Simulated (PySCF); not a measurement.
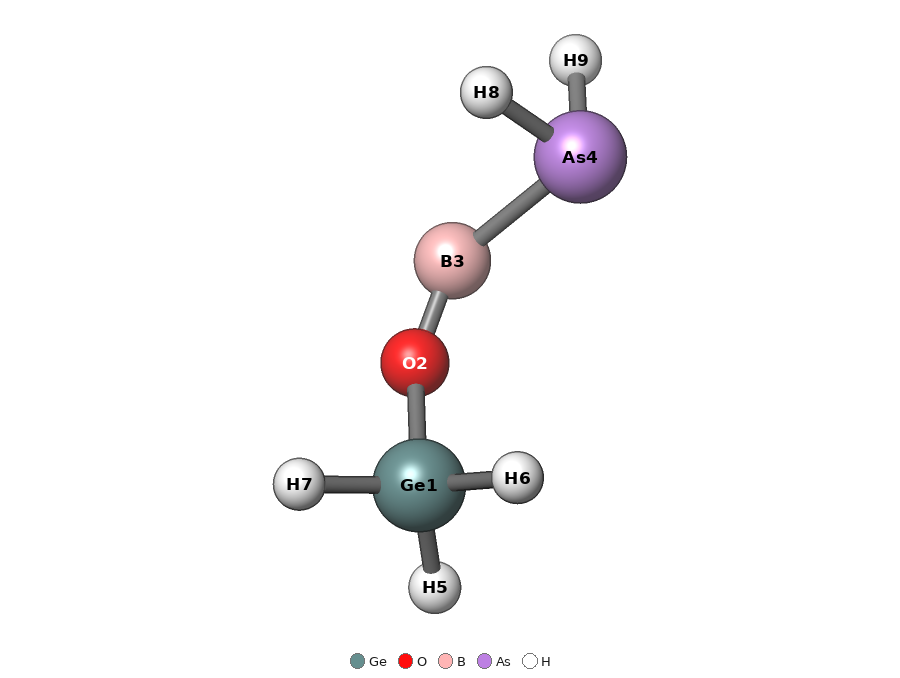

Charge 0, doublet. Computed geometry: GFN2-xTB optimisation. No frequency run is at hand to confirm it as a minimum. Method: UKS B3LYP, def2-TZVP-core on As Ge, pcH-1 on B H O, non-relativistic (PySCF 2.14.0).

Give the isotropic hyperfine couplings (Fermi-contact term alone) of O2, B3, H5, H6, H7, H8, H9.

```json
{"atom": "O2", "isotope": "17O", "a_iso (MHz)": "−107.8"}
{"atom": "B3", "isotope": "11B", "a_iso (MHz)": "456.1"}
{"atom": "H5", "isotope": "1H", "a_iso (MHz)": "−3.4"}
{"atom": "H6", "isotope": "1H", "a_iso (MHz)": "14.6"}
{"atom": "H7", "isotope": "1H", "a_iso (MHz)": "−2.4"}
{"atom": "H8", "isotope": "1H", "a_iso (MHz)": "−7.9"}
{"atom": "H9", "isotope": "1H", "a_iso (MHz)": "28.4"}
```

The geometry is semi-empirical. Around As, B, Ge such bond lengths and angles can be off by a tenth of an ångström or more and by several degrees, and values that hang on the shape move with them.

Timing: the PySCF run behind this (9 atoms in its input) took 2.6 min of wall time on one thread (processor not recorded).
